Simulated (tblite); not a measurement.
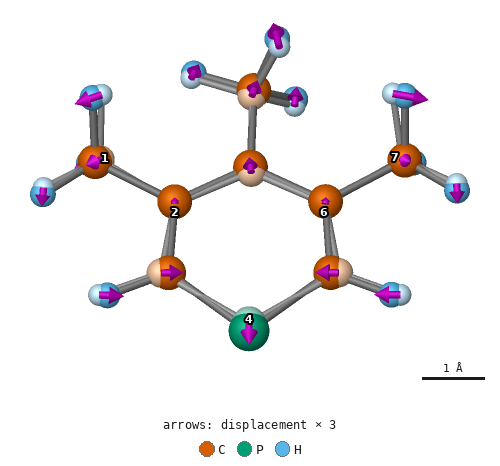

This is a relaxation of C8H11P. The starting structure is drawn faded, the final one solid; purple arrows show the displacements, magnified 3 times. The two geometries are superimposed by the best rigid fit.

A ball-and-stick model, seen at a tilt.

Method: GFN2-xTB geometry optimisation, gas phase (tblite). 

Question: What did the optimiser do to the structure, and how much energy did it gain?

Answer: The energy falls by 18.9 kcal/mol in 28 geometry steps. The atom that moves furthest after the best rigid fit is an H atom (0.20 Å). Largest moves by element: H 0.20 Å, P 0.13 Å, C 0.13 Å. Among the contacts that change: C–H 1.134 → 1.089 Å, C–C 1.358 → 1.402 Å, C–C 1.378 → 1.400 Å, C–P 1.746 → 1.728 Å. Bond angles that change, for instance: C–P–C 111.3° → 99.1°, P–C–C 114.7° → 126.4°, C–C–P 115.8° → 126.9°.
